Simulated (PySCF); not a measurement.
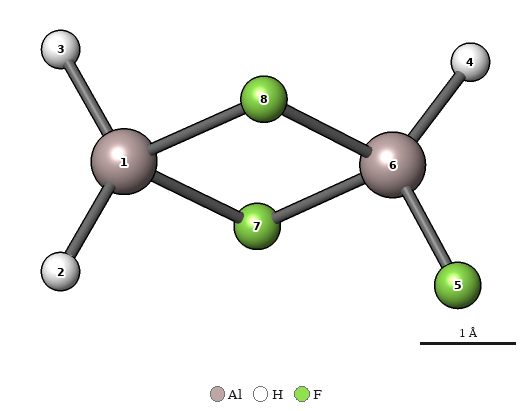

**Figure 1.** The input geometry (ball-and-stick view, seen at a tilt; atoms are numbered from 1 in the order of the input). Sticks mark near contacts. Bond lengths as drawn: Al–F 1.67 to 1.86 Å and Al–H 1.56 to 1.57 Å.

Excited-state calculation, with input and output: Al$_{2}$H$_{3}$F$_{3}$

Al$_{2}$H$_{3}$F$_{3}$, computed with TDDFT CAM-B3LYP/def2-SVPD, vertical, gas phase, core orbitals frozen in the response (PySCF 2.14.0).

The geometry comes from this level: PBE0-D3(BJ)/def2-SVPD.

### Log
```
coarse grid: 8368 points
cycle   1  E = -785.8300130434  dE = -1.666e-02  |g| = 8.046e-01  |ddm| = 2.913e+00
cycle   2  E = -785.7710417658  dE =  5.897e-02  |g| = 1.073e+00  |ddm| = 1.397e+00
cycle   3  E = -785.9474856546  dE = -1.764e-01  |g| = 5.253e-02  |ddm| = 7.020e-01
cycle   4  E = -785.9478481145  dE = -3.625e-04  |g| = 3.946e-02  |ddm| = 9.302e-02
cycle   5  E = -785.9480930303  dE = -2.449e-04  |g| = 6.325e-03  |ddm| = 3.010e-02
cycle   6  E = -785.9481014240  dE = -8.394e-06  |g| = 5.884e-04  |ddm| = 7.949e-03
final grid: 74712 points
cycle   7  E = -786.0449198018  dE = -1.351e-05  |g| = 1.690e-03  |ddm| = 2.505e-02
cycle   8  E = -786.0449198423  dE = -4.050e-08  |g| = 1.794e-03  |ddm| = 3.650e-03
cycle   9  E = -786.0449203216  dE = -4.792e-07  |g| = 2.509e-04  |ddm| = 1.290e-03
cycle  10  E = -786.0449203337  dE = -1.211e-08  |g| = 3.731e-05  |ddm| = 2.850e-04
cycle  11  E = -786.0449203341  dE = -3.797e-10  |g| = 2.043e-05  |ddm| = 7.607e-05
converged SCF energy = -786.0449203341

Static polarisability (au): isotropic 48.951, principal 43.224 50.541 53.087

Singlet excitations
state   eV       nm        f      main configurations
  1   6.8783    180.3   0.00001   H->L 0.93
  2   7.8806    157.3   0.03406   H->L+1 0.53, H->L+2 0.23, H->L+3 0.17
  3   8.5998    144.2   0.02520   H-1->L 0.65, H-1->L+4 0.27
  4   8.6443    143.4   0.14518   H->L+2 0.68, H->L+3 0.14, H->L+1 0.10
  5   9.1325    135.8   0.17832   H->L+3 0.40, H->L+1 0.25, H->L+5 0.16
  6   9.2425    134.1   0.05834   H->L+4 0.80, H-2->L 0.10

Triplet excitations (Tamm-Dancoff, eV): 6.3303 7.1813

== part 1 alone, relaxed ==
coarse grid: 3488 points
cycle   1  E = -244.0761658972  dE = -3.078e-01  |g| = 1.365e-01  |ddm| = 1.525e+00
cycle   2  E = -244.0834899258  dE = -7.324e-03  |g| = 2.926e-02  |ddm| = 2.422e-01
cycle   3  E = -244.0838500882  dE = -3.602e-04  |g| = 5.705e-03  |ddm| = 1.023e-01
cycle   4  E = -244.0838661683  dE = -1.608e-05  |g| = 5.475e-04  |ddm| = 1.469e-02
cycle   5  E = -244.0838664171  dE = -2.487e-07  |g| = 5.669e-05  |ddm| = 2.569e-03
final grid: 28008 points
cycle   6  E = -244.1181740006  dE = -8.622e-07  |g| = 2.531e-04  |ddm| = 5.226e-03
cycle   7  E = -244.1181740131  dE = -1.247e-08  |g| = 5.124e-05  |ddm| = 4.796e-04
cycle   8  E = -244.1181740137  dE = -6.071e-10  |g| = 5.721e-06  |ddm| = 1.323e-04
converged SCF energy = -244.1181740137

Static polarisability (au): isotropic 32.274, principal 27.748 34.536 34.537

Singlet excitations
state   eV       nm        f      main configurations
  1   5.3404    232.2   0.00000   H->L 0.65, H-1->L 0.34
  2   5.3404    232.2   0.00000   H-1->L 0.65, H->L 0.34
  3   8.2320    150.6   0.17317   H->L+1 0.69, H-1->L+1 0.16, H->L+2 0.10
  4   8.2321    150.6   0.17318   H-1->L+1 0.69, H->L+1 0.16, H-1->L+2 0.10
  5   8.3123    149.2   0.00000   H-1->L+3 0.49, H->L+4 0.49
  6   8.6167    143.9   0.00103   H-1->L+2 0.50, H->L+2 0.17, H-1->L+1 0.10

Triplet excitations (Tamm-Dancoff, eV): 4.8497 4.8497

== part 2 alone, relaxed ==
coarse grid: 4888 points
cycle   1  E = -541.6328447733  dE =  1.565e-02  |g| = 8.778e-01  |ddm| = 2.141e+00
cycle   2  E = -541.5353392966  dE =  9.751e-02  |g| = 1.233e+00  |ddm| = 1.333e+00
cycle   3  E = -541.7706655183  dE = -2.353e-01  |g| = 2.815e-02  |ddm| = 6.902e-01
cycle   4  E = -541.7708249804  dE = -1.595e-04  |g| = 5.256e-03  |ddm| = 3.038e-02
cycle   5  E = -541.7708370899  dE = -1.211e-05  |g| = 8.032e-04  |ddm| = 8.892e-03
cycle   6  E = -541.7708374130  dE = -3.232e-07  |g| = 7.187e-04  |ddm| = 2.154e-03
final grid: 46704 points
cycle   7  E = -541.8385559081  dE = -1.496e-05  |g| = 3.346e-03  |ddm| = 1.035e-02
cycle   8  E = -541.8385549462  dE =  9.619e-07  |g| = 4.300e-03  |ddm| = 3.736e-03
cycle   9  E = -541.8385577256  dE = -2.779e-06  |g| = 1.101e-04  |ddm| = 2.236e-03
cycle  10  E = -541.8385577292  dE = -3.507e-09  |g| = 4.795e-05  |ddm| = 1.203e-04
cycle  11  E = -541.8385577295  dE = -3.754e-10  |g| = 2.921e-05  |ddm| = 5.837e-05
converged SCF energy = -541.8385577295

Static polarisability (au): isotropic 20.618, principal 18.894 21.467 21.492

Singlet excitations
state   eV       nm        f      main configurations
  1   8.4671    146.4   0.00000   H->L 0.95
  2   8.9257    138.9   0.00000   H-1->L 0.93
  3   8.9265    138.9   0.00000   H-2->L 0.93
  4   9.2359    134.2   0.07519   H-3->L 0.93
  5   9.2398    134.2   0.07525   H-4->L 0.93
  6   9.7179    127.6   0.17151   H-5->L 0.95

Triplet excitations (Tamm-Dancoff, eV): 8.2054 8.6171
```

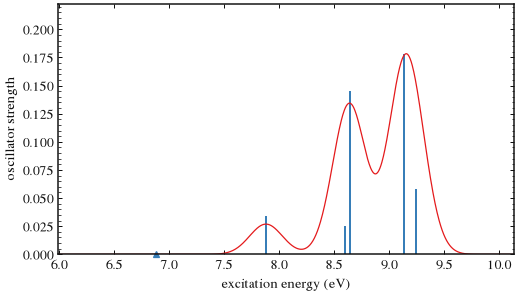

**Figure 2.** Computed excitations as sticks (degenerate states added up, dark ones marked on the axis), with a Gaussian envelope of 0.35 eV full width at half maximum, scaled to the tallest. Of the 6 states the lowest lies at 6.88 eV (f = 0.000); the strongest line is at 9.13 eV, or 136 nm (f = 0.178).

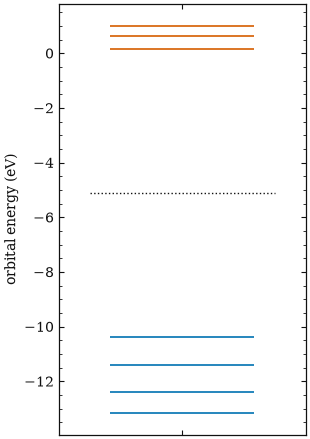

**Figure 3.** Orbital energies near the frontier; the dotted line parts filled from empty levels, and levels within 0.02 eV of each other stand side by side. Highest filled −10.38 eV, lowest empty 0.14 eV, 10.52 eV apart.

This output came from the following input.

### Input file
```
{"job": {"kind": "uv", "xc": "CAM-B3LYP", "basis": "def2-SVPD", "nstates": 6, "ntriplets": 2}, "charge": 0, "multiplicity": 1, "parts": [{"atoms": "0-3", "charge": 0, "multiplicity": 1}, {"atoms": "4-7", "charge": 0, "multiplicity": 1}]}
Al    -0.203875    -0.400639    -0.862032
H      0.060023    -1.056470    -2.266012
H      0.580391     0.747145    -0.125395
H     -2.821035    -0.884040     1.973006
F     -3.225814    -2.654684    -0.226891
Al    -2.416794    -1.430109     0.569215
F     -0.624355    -1.720655     0.382056
F     -2.030746    -0.119175    -0.641805
```

The first line tells a small driver script what to run in PySCF; the rest is the geometry in Å.

Run as:
```bash
OMP_NUM_THREADS=1 python <driver script> task.json out
```

### Key numbers

| quantity | value |
| --- | --- |
| outcome | converged |
| total energy | −786.044920 hartree |
| HOMO | −10.38 eV |
| LUMO | 0.14 eV |
| dipole moment | 1.75 D |
| mean polarisability | 48.95 a.u. |
| lowest singlet excitation | 6.88 eV |
| hardware | 1 CPU thread, shared host |
| wall time | 11 s |
| peak memory | 0.67 GiB |

Hardware: one thread of Intel Xeon 6975P-C. The machine was shared with other jobs.
